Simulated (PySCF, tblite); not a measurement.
# C5H8: protonation, NMR shifts, electronic excitations, part 3 of 4

tblite 0.8.0 and PySCF 2.14.0. Atoms count from 0. The steps go on from the part before.

## 16. Relaxing the molecule at PBE0-D3(BJ)/def2-SVP

This step treats C₅H₉+, `C=C(C)[CH+]C`.

Job settings and geometry (Å):

```
{"job": {"xc": "PBE0", "basis": "def2-SVP", "d3": "d3bj", "grid": 1, "kind": "geom"}, "charge": 1, "multiplicity": 1}
C      1.978697    -0.005728    -0.517631
C      0.883613     0.641594     0.144793
C     -0.457034     0.207417     0.154707
C     -1.358279     0.963811     0.851495
C     -0.868967    -1.031128    -0.568284
H      1.721525    -0.920042    -1.044061
H      2.784912    -0.187569     0.206571
H      1.113303     1.552479     0.690140
H     -1.070641     1.862593     1.375928
H     -2.401087     0.687295     0.903248
H     -1.934081    -1.206807    -0.455893
H     -0.336692    -1.897092    -0.178528
H     -0.647054    -0.947701    -1.630786
H      2.463171     0.709700    -1.197636
```

What it wrote:

```text
step   0  E = -195.25087479  max force = 0.010473
step   1  E = -195.25256010  max force = 0.002347
step   2  E = -195.25258563  max force = 0.000258
step   3  E = -195.25258513  max force = 0.000086
optimisation converged
```

Wall time 16 s (1 thread of Arm Neoverse V1, shared host); peak memory 0.79 GiB.

Relaxation path:

| step | energy from step 0 (eV) | largest force component (eV/Å) |
| --- | --- | --- |
| 0 | 0.0000 | 0.5385 |
| 1 | -0.0459 | 0.1207 |
| 2 | -0.0466 | 0.0133 |
| 3 | -0.0465 | 0.0044 |

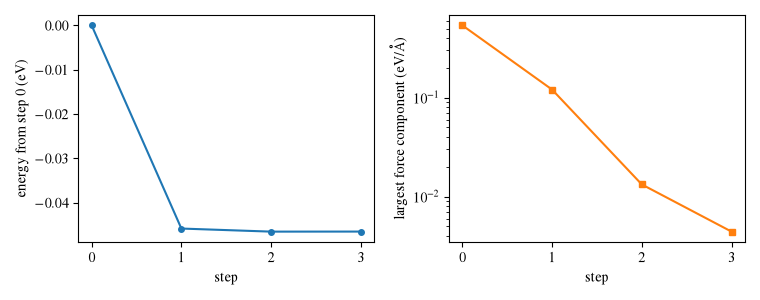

Energy and largest force along the relaxation.

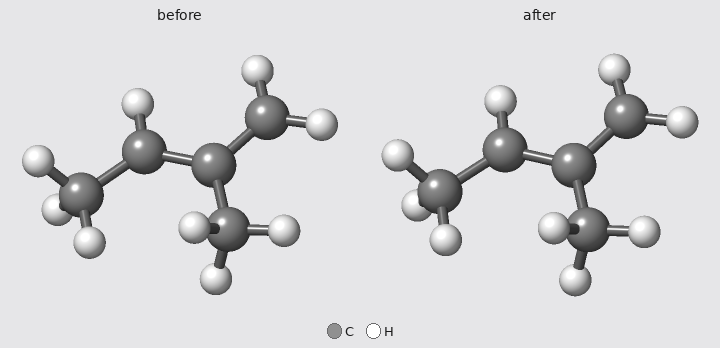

The geometry before (left) and after (right).

Distances of close pairs at the start and the end, largest changes first:

| bond | before (Å) | after (Å) | change (Å) |
| --- | --- | --- | --- |
| C3–H9 | 1.080 | 1.096 | +0.016 |
| C3–H8 | 1.080 | 1.095 | +0.015 |
| C0–C1 | 1.434 | 1.447 | +0.013 |
| C1–H7 | 1.086 | 1.099 | +0.012 |
| C4–H11 | 1.089 | 1.101 | +0.012 |
| C4–H12 | 1.089 | 1.101 | +0.012 |
| C4–H10 | 1.085 | 1.097 | +0.012 |
| C0–H6 | 1.099 | 1.110 | +0.011 |

The next job starts from the end point, and lists it.

| at the end point | value |
| --- | --- |
| point group (found at 0.08 Å tolerance) | Cs |
| rotational constants (GHz, main isotopes) | 8.038, 3.930, 2.727 |

## 17. Harmonic vibrations (C₅H₉+, C=C(C)[CH+]C): PBE0-D3(BJ)/def2-SVP

Job settings and geometry (Å):

```
{"job": {"xc": "PBE0", "basis": "def2-SVP", "d3": "d3bj", "grid": 2, "kind": "hessian"}, "charge": 1, "multiplicity": 1}
C      1.994981     0.031346    -0.503866
C      0.858826     0.644068     0.150731
C     -0.471014     0.174986     0.138732
C     -1.351424     0.955970     0.850671
C     -0.876739    -1.069605    -0.588949
H      1.780715    -0.891909    -1.052225
H      2.790674    -0.134693     0.251575
H      1.054295     1.567824     0.712281
H     -1.019652     1.860536     1.370841
H     -2.414647     0.701511     0.923153
H     -1.951626    -1.259077    -0.478828
H     -0.336660    -1.946714    -0.201126
H     -0.655460    -0.987693    -1.663942
H      2.460841     0.785007    -1.172776
```

What it wrote:

```text
coarse grid: 11016 points
cycle   1  E = -195.2002843322  dE =  5.758e-01  |g| = 2.896e-01  |ddm| = 3.637e+00
cycle   2  E = -195.1943242836  dE =  5.960e-03  |g| = 3.344e-01  |ddm| = 7.815e-01
cycle   3  E = -195.2223431328  dE = -2.802e-02  |g| = 6.087e-02  |ddm| = 3.396e-01
cycle   4  E = -195.2228683547  dE = -5.252e-04  |g| = 4.315e-02  |ddm| = 9.488e-02
cycle   5  E = -195.2234234747  dE = -5.551e-04  |g| = 5.119e-03  |ddm| = 4.574e-02
cycle   6  E = -195.2234295435  dE = -6.069e-06  |g| = 1.866e-03  |ddm| = 6.202e-03
final grid: 104392 points
cycle   7  E = -195.2525757185  dE = -2.349e-05  |g| = 6.700e-03  |ddm| = 2.808e-02
cycle   8  E = -195.2525727158  dE =  3.003e-06  |g| = 7.580e-03  |ddm| = 1.448e-02
cycle   9  E = -195.2525881306  dE = -1.541e-05  |g| = 1.078e-03  |ddm| = 8.123e-03
cycle  10  E = -195.2525884179  dE = -2.873e-07  |g| = 2.544e-04  |ddm| = 1.109e-03
cycle  11  E = -195.2525884329  dE = -1.504e-08  |g| = 1.321e-04  |ddm| = 3.624e-04
cycle  12  E = -195.2525884379  dE = -4.991e-09  |g| = 1.282e-05  |ddm| = 1.308e-04
cycle  13  E = -195.2525884379  dE = -3.814e-11  |g| = 3.017e-06  |ddm| = 1.762e-05
converged SCF energy = -195.2525884379

mode    cm-1
  1      86.1
  2     139.5
  3     146.9
  4     262.2
  5     421.0
  6     442.7
  7     543.2
  8     583.0
  9     811.7
 10     814.9
 11     947.2
 12     996.2
 13    1024.4
 14    1052.0
 15    1066.8
 16    1100.4
 17    1212.8
 18    1292.7
 19    1336.7
 20    1388.1
 21    1392.5
 22    1406.5
 23    1444.2
 24    1452.8
 25    1466.8
 26    1566.7
 27    1633.4
 28    3008.9
 29    3059.4
 30    3074.1
 31    3164.9
 32    3167.9
 33    3181.7
 34    3196.7
 35    3220.3
 36    3284.0
ZPE 325.320  H(298)-E 345.470  G(298)-E 247.470 kJ/mol  S 328.69 J/(mol K)
```

It took 3.6 min on 1 thread of Arm Neoverse V1, shared host; peak memory 1.9 GiB.

Zero-point energy 325.32 kJ/mol (xTB gave 313.29).

## 18. Single point (C₅H₉+, C=C(C)[CH+]C): wB97X-D3(BJ)/def2-TZVP

Geometry: PBE0-D3(BJ)/def2-SVP.

The job, as its differences from that of step 17:

```diff
@@ -1,2 +1,2 @@
-{"job": {"xc": "PBE0", "basis": "def2-SVP", "d3": "d3bj", "grid": 2, "kind": "hessian"}, "charge": 1, "multiplicity": 1}
+{"job": {"kind": "sp", "xc": "wB97X", "basis": "def2-TZVP", "d3": "d3bj", "grid": 2}, "charge": 1, "multiplicity": 1}
 C      1.994981     0.031346    -0.503866
```

What it wrote:

```text
coarse grid: 11016 points
cycle   1  E = -195.7840527602  dE =  8.768e-01  |g| = 3.359e-01  |ddm| = 2.568e+00
cycle   2  E = -195.8115731364  dE = -2.752e-02  |g| = 2.124e-01  |ddm| = 6.245e-01
cycle   3  E = -195.8222149770  dE = -1.064e-02  |g| = 4.806e-02  |ddm| = 1.766e-01
cycle   4  E = -195.8227451292  dE = -5.302e-04  |g| = 2.483e-02  |ddm| = 9.452e-02
cycle   5  E = -195.8228986145  dE = -1.535e-04  |g| = 3.158e-03  |ddm| = 2.599e-02
cycle   6  E = -195.8229031914  dE = -4.577e-06  |g| = 1.609e-03  |ddm| = 7.535e-03
final grid: 104392 points
cycle   7  E = -195.8056857638  dE = -4.513e-05  |g| = 3.156e-03  |ddm| = 5.012e-02
cycle   8  E = -195.8056873490  dE = -1.585e-06  |g| = 2.013e-03  |ddm| = 5.634e-03
cycle   9  E = -195.8056882557  dE = -9.067e-07  |g| = 3.181e-04  |ddm| = 1.538e-03
cycle  10  E = -195.8056882791  dE = -2.346e-08  |g| = 2.059e-04  |ddm| = 5.535e-04
cycle  11  E = -195.8056882895  dE = -1.041e-08  |g| = 2.718e-05  |ddm| = 1.788e-04
cycle  12  E = -195.8056882899  dE = -3.370e-10  |g| = 1.370e-05  |ddm| = 5.261e-05
converged SCF energy = -195.8056882899
```

It took 11 s on 1 thread of Arm Neoverse V1, shared host; peak memory 0.79 GiB.

## 19. Single point (C₅H₉+, C=C(C)[CH+]C): wB97X-D3(BJ)/def2-TZVP in benzonitrile

Geometry: PBE0-D3(BJ)/def2-SVP.

The job, as its differences from that of step 18:

```diff
@@ -1,2 +1,2 @@
-{"job": {"kind": "sp", "xc": "wB97X", "basis": "def2-TZVP", "d3": "d3bj", "grid": 2}, "charge": 1, "multiplicity": 1}
+{"job": {"kind": "sp", "xc": "wB97X", "basis": "def2-TZVP", "d3": "d3bj", "grid": 2, "solvent": "benzonitrile"}, "charge": 1, "multiplicity": 1}
 C      1.994981     0.031346    -0.503866
```

What it wrote:

```text
final grid: 104392 points
cycle   1  E = -195.8935696754  dE = -6.268e-04  |g| = 1.245e-02  |ddm| = 2.186e-01
cycle   2  E = -195.8936194317  dE = -4.976e-05  |g| = 8.226e-03  |ddm| = 5.691e-02
cycle   3  E = -195.8936375968  dE = -1.817e-05  |g| = 2.409e-03  |ddm| = 1.012e-02
cycle   4  E = -195.8936402862  dE = -2.689e-06  |g| = 7.178e-04  |ddm| = 9.793e-03
cycle   5  E = -195.8936405059  dE = -2.197e-07  |g| = 1.851e-04  |ddm| = 1.786e-03
cycle   6  E = -195.8936405245  dE = -1.857e-08  |g| = 5.879e-05  |ddm| = 4.017e-04
cycle   7  E = -195.8936405267  dE = -2.204e-09  |g| = 2.325e-05  |ddm| = 1.845e-04
converged SCF energy = -195.8936405267
```

Run time: 11 s. Hardware: 1 thread of Arm Neoverse V1, shared host; peak memory 0.82 GiB.

## 20. Protonation: wB97X-D3(BJ)/def2-TZVP

This step combines the energies above: geometries from PBE0-D3(BJ)/def2-SVP, zero-point and thermal terms from PBE0-D3(BJ)/def2-SVP.

Job settings and geometry (Å):

```
{"job": {"kind": "pa", "geom": {"xc": "PBE0", "basis": "def2-SVP", "d3": "d3bj", "grid": 1}, "hess": 1, "level": {"xc": "wB97X", "basis": "def2-TZVP", "d3": "d3bj", "solvents": ["benzonitrile"]}}, "charge": 0, "multiplicity": 1}
C      1.979924    -0.107608    -0.277175
C      0.967466     0.561390     0.290792
C     -0.453089     0.215284     0.192445
C     -1.367653     0.978114     0.816860
C     -0.843168    -0.990841    -0.608993
H      1.818343    -1.002742    -0.883823
H      3.014085     0.221687    -0.151521
H      1.193353     1.452060     0.888381
H     -1.069950     1.854581     1.399449
H     -2.435462     0.750079     0.764909
H     -1.931765    -1.136099    -0.607014
H     -0.373123    -1.902651    -0.205851
H     -0.510148    -0.894952    -1.655265
```

Output (the driver's rows laid out field by field):

```text
protonation site by site, wB97X-D3(BJ)/def2-TZVP // PBE0-D3(BJ)/def2-SVP

row 1
  formula                 C5H9
  charge                  1
  multiplicity            1
  smiles                  [CH2+]C=C(C)C
  kept                    yes
  pieces                  1
  point_group             C1
  atom                    3
  element                 C
  electronic              872.61
  enthalpy                850.01
  free_energy             822.51
  solution                benzonitrile 1041.01
  share_gas               0.9999
  share_solution          benzonitrile 0.9999

row 2
  formula                 C5H9
  charge                  1
  multiplicity            1
  smiles                  C=C(C)[CH+]C
  kept                    yes
  pieces                  1
  point_group             Cs
  atom                    0
  element                 C
  electronic              848.11
  enthalpy                825.04
  free_energy             797.99
  solution                benzonitrile 1019.06
  share_gas               5.061e-05
  share_solution          benzonitrile 0.0001427
```

Run time: 12 min. Hardware: 1 thread of Arm Neoverse V1, shared host; peak memory 0.82 GiB.

Energy given off on adding a proton (kJ/mol, gas phase, 298 K for the thermal columns):

| site | product | electronic | enthalpy | free energy |
| --- | --- | --- | --- | --- |
| C3 | [CH2+]C=C(C)C | 872.6 | 850.0 | 822.5 |
| C0 | C=C(C)[CH+]C | 848.1 | 825.0 | 798.0 |

Free energies in a continuum (kJ/mol, same sign; the bare proton is left unsolvated, so these are no solution acidities or basicities): benzonitrile: C3 1041.0, C0 1019.1.

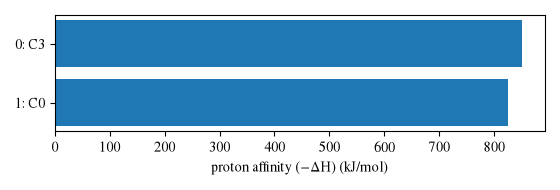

Energy given off on adding a proton, as enthalpies.

## 21. NMR shifts: GIAO PBE0/pcSseg-1

The job, as its differences from that of step 20:

```diff
@@ -1,2 +1,2 @@
-{"job": {"kind": "pa", "geom": {"xc": "PBE0", "basis": "def2-SVP", "d3": "d3bj", "grid": 1}, "hess": 1, "level": {"xc": "wB97X", "basis": "def2-TZVP", "d3": "d3bj", "solvents": ["benzonitrile"]}}, "charge": 0, "multiplicity": 1}
+{"job": {"kind": "nmr", "xc": "PBE0", "basis": "pcSseg-1", "pop": false}, "charge": 0, "multiplicity": 1}
 C      1.979924    -0.107608    -0.277175
```

With the program's defaults for keys left out, this is: GIAO PBE0/pcSseg-1 NMR shielding, non-relativistic, gas phase.

What it wrote:

```text
coarse grid: 10392 points
cycle   1  E = -194.9708916201  dE =  3.816e-01  |g| = 3.485e-01  |ddm| = 3.137e+00
cycle   2  E = -194.9739491385  dE = -3.058e-03  |g| = 3.421e-01  |ddm| = 6.390e-01
cycle   3  E = -195.0056017167  dE = -3.165e-02  |g| = 2.165e-02  |ddm| = 3.198e-01
cycle   4  E = -195.0055883847  dE =  1.333e-05  |g| = 2.312e-02  |ddm| = 3.763e-02
cycle   5  E = -195.0057233710  dE = -1.350e-04  |g| = 3.800e-03  |ddm| = 2.029e-02
cycle   6  E = -195.0057266665  dE = -3.295e-06  |g| = 1.100e-03  |ddm| = 3.846e-03
final grid: 99016 points
cycle   7  E = -195.0372145075  dE = -3.207e-05  |g| = 7.118e-03  |ddm| = 2.992e-02
cycle   8  E = -195.0372129038  dE =  1.604e-06  |g| = 7.612e-03  |ddm| = 1.280e-02
cycle   9  E = -195.0372280629  dE = -1.516e-05  |g| = 9.515e-04  |ddm| = 6.794e-03
cycle  10  E = -195.0372282777  dE = -2.148e-07  |g| = 2.402e-04  |ddm| = 9.160e-04
cycle  11  E = -195.0372282917  dE = -1.397e-08  |g| = 7.838e-05  |ddm| = 2.454e-04
cycle  12  E = -195.0372282933  dE = -1.612e-09  |g| = 1.837e-05  |ddm| = 8.499e-05
cycle  13  E = -195.0372282934  dE = -7.134e-11  |g| = 8.270e-06  |ddm| = 2.121e-05
converged SCF energy = -195.0372282934

GIAO shielding tensors (ppm)
atom      isotropic    diamagn.    paramagn.     s11        s22        s33       span
  0 C       63.736     256.013    -192.276    -43.091     68.222    166.078    209.169
  1 C       36.325     254.177    -217.852    -77.492     45.179    141.290    218.782
  2 C       34.322     259.813    -225.491    -83.629     25.557    161.038    244.667
  3 C       58.285     253.415    -195.131    -41.286     77.645    138.496    179.782
  4 C      164.672     247.309     -82.637    154.199    156.754    183.063     28.864
  5 H       25.927      32.136      -6.210     23.318     24.571     29.891      6.572
  6 H       25.926      28.873      -2.948     24.221     24.835     28.721      4.500
  7 H       24.720      32.126      -7.406     22.901     23.177     28.081      5.181
  8 H       26.015      31.050      -5.034     23.354     24.876     29.816      6.461
  9 H       25.924      30.634      -4.710     23.291     24.693     29.787      6.497
 10 H       29.484      29.843      -0.359     25.615     28.630     34.207      8.591
 11 H       29.372      29.950      -0.578     25.683     27.741     34.691      9.008
 12 H       29.371      29.961      -0.590     25.666     27.777     34.670      9.004
```

It took 8.7 s on 1 thread of Arm Neoverse V1, shared host; peak memory 0.82 GiB.

Shifts follow as δ = σ(reference) − σ, with reference shieldings (ppm) from runs at the same level and on the same kind of geometry: $^{1}$H TMS 31.27, $^{13}$C TMS 184.4. The references are single molecules in the gas phase. Atoms listed in one row are averaged.

| atoms | environment | σ (ppm) | δ (ppm) | δ scaled to CDCl3 |
| --- | --- | --- | --- | --- |
| C2 | fully substituted alkene carbon | 34.3 | 150.1 | 145.2 |
| C1 | alkene CH | 36.3 | 148.1 | 143.3 |
| C3 | terminal =CH2 carbon | 58.3 | 126.1 | 122.0 |
| C0 | terminal =CH2 carbon | 63.7 | 120.7 | 116.7 |
| C4 | allylic methyl carbon | 164.7 | 19.7 | 18.7 |
| H7 | hydrogen on an alkene CH | 24.72 | 6.55 | 6.42 |
| H9 | hydrogen on a terminal =CH2 carbon | 25.92 | 5.34 | 5.28 |
| H6 | hydrogen on a terminal =CH2 carbon | 25.93 | 5.34 | 5.28 |
| H5 | hydrogen on a terminal =CH2 carbon | 25.93 | 5.34 | 5.28 |
| H8 | hydrogen on a terminal =CH2 carbon | 26.02 | 5.25 | 5.19 |
| H10, H11, H12 | hydrogen on an allylic methyl carbon | 29.41 | 1.86 | 1.98 |

The scaled column applies a straight-line fit of computed shieldings to shifts measured in CDCl3 (root-mean-square error 0.21 ppm for H, 2.0 ppm for C).

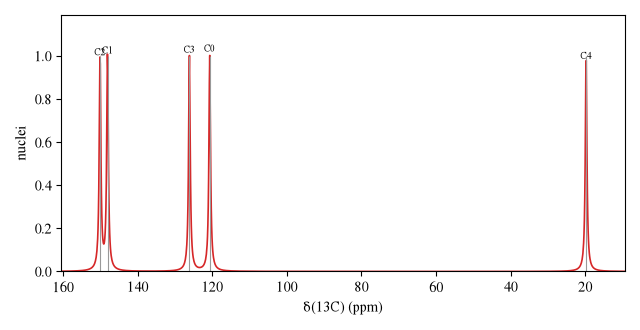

$^{13}$C lines at the computed shifts, without couplings. Lines are broadened to a width of 0.52 ppm (Lorentzian).

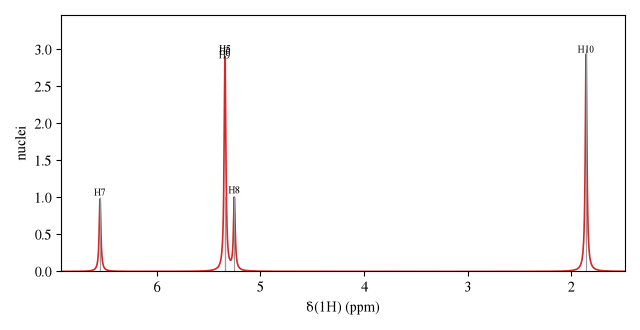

$^{1}$H lines at the computed shifts, without couplings. Lines are broadened to a width of 0.02 ppm (Lorentzian).

## 22. Electronic excitations: TDDFT B3LYP/def2-SVPD

The job, as its differences from that of step 21:

```diff
@@ -1,2 +1,2 @@
-{"job": {"kind": "nmr", "xc": "PBE0", "basis": "pcSseg-1", "pop": false}, "charge": 0, "multiplicity": 1}
+{"job": {"kind": "uv", "xc": "B3LYP", "basis": "def2-SVPD", "nstates": 6, "ntriplets": 0}, "charge": 0, "multiplicity": 1}
 C      1.979924    -0.107608    -0.277175
```

Method: TDDFT B3LYP/def2-SVPD, vertical, gas phase, core orbitals frozen in the response.

What it wrote:

```text
coarse grid: 10392 points
cycle   1  E = -195.0986561484  dE =  3.067e-01  |g| = 3.798e-01  |ddm| = 6.909e+00
cycle   2  E = -195.0919999531  dE =  6.656e-03  |g| = 4.139e-01  |ddm| = 1.544e+00
cycle   3  E = -195.1408644907  dE = -4.886e-02  |g| = 2.947e-02  |ddm| = 7.941e-01
cycle   4  E = -195.1408457534  dE =  1.874e-05  |g| = 3.130e-02  |ddm| = 1.228e-01
cycle   5  E = -195.1410984879  dE = -2.527e-04  |g| = 4.449e-03  |ddm| = 4.959e-02
cycle   6  E = -195.1411031619  dE = -4.674e-06  |g| = 1.367e-03  |ddm| = 1.197e-02
final grid: 99016 points
cycle   7  E = -195.1826311464  dE = -4.001e-05  |g| = 5.138e-03  |ddm| = 1.854e-01
cycle   8  E = -195.1826284010  dE =  2.745e-06  |g| = 6.119e-03  |ddm| = 2.649e-02
cycle   9  E = -195.1826384102  dE = -1.001e-05  |g| = 6.292e-04  |ddm| = 1.140e-02
cycle  10  E = -195.1826384974  dE = -8.721e-08  |g| = 2.537e-04  |ddm| = 1.319e-03
cycle  11  E = -195.1826385140  dE = -1.661e-08  |g| = 8.346e-05  |ddm| = 5.301e-04
cycle  12  E = -195.1826385160  dE = -1.977e-09  |g| = 1.676e-05  |ddm| = 1.762e-04
cycle  13  E = -195.1826385161  dE = -7.367e-11  |g| = 3.004e-06  |ddm| = 4.968e-05
converged SCF energy = -195.1826385161

Static polarisability (au): isotropic 67.115, principal 44.314 61.742 95.287

Singlet excitations
state   eV       nm        f      main configurations
  1   5.6591    219.1   0.57955   H->L 0.97
  2   6.2011    199.9   0.00103   H->L+1 0.99
  3   6.6856    185.4   0.00047   H-1->L 0.65, H->L+4 0.35
  4   6.8125    182.0   0.01746   H->L+2 0.92
  5   6.9312    178.9   0.02733   H->L+3 0.85
  6   7.0246    176.5   0.00002   H-2->L 0.94
```

Run time: 13 s. Hardware: 1 thread of Arm Neoverse V1, shared host; peak memory 0.83 GiB.

The orbitals next to the gap, with their largest atomic shares:

| orbital | eV | atoms |
| --- | --- | --- |
| HOMO−3 | -10.20 | C4 30 %, C3 16 %, C2 13 % |
| HOMO−2 | -9.39 | C1 20 %, C2 18 %, C4 13 % |
| HOMO−1 | -8.54 | C1 27 %, C2 20 %, C0 17 % |
| HOMO | -6.52 | C3 27 %, C0 23 %, C2 20 % |
| LUMO | -1.05 | C3 25 %, C0 24 %, C1 16 % |
| LUMO+1 | 0.56 | C4 18 %, C3 13 %, C0 12 % |
| LUMO+2 | 1.19 | C3 19 %, H8 14 %, H5 14 % |

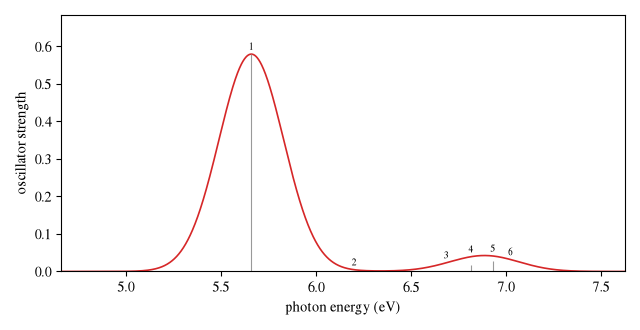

Absorption spectrum from the 6 singlet states computed; above the last one it falls off for lack of states. Lines are broadened to a width of 0.40 eV (Gaussian).

Ground-state properties from the same run:

| property | computed |
| --- | --- |
| dipole moment (D) | 0.27 |
| polarisability (Å³) | 9.95 |
| HOMO–LUMO gap (eV) | 5.47 |
| −ε(HOMO) (eV) | 6.52 |

(Continued in part 4 of 4.)
